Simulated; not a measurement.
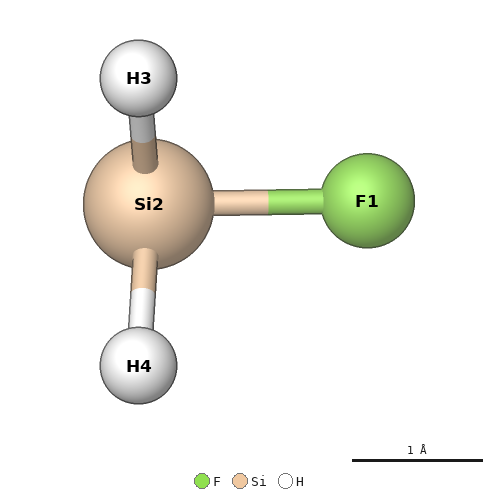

Numbered structure. Charge −1, singlet. The computed structure is the end point of a PBE0-D4/def2-TZVPD optimisation. No frequency run is at hand to confirm it as a minimum.

List the bonds and their lengths.

```tsv
bond	length (Å)	order
F1–Si2	1.699	single
Si2–H3	1.556	single
Si2–H4	1.556	single
```

The PBE0-D4/def2-TZVPD relaxation behind this (4 atoms in its input) took 4.3 s on 2 threads of Intel Xeon Platinum 8488C. The host was shared with other jobs. The program was a development build.
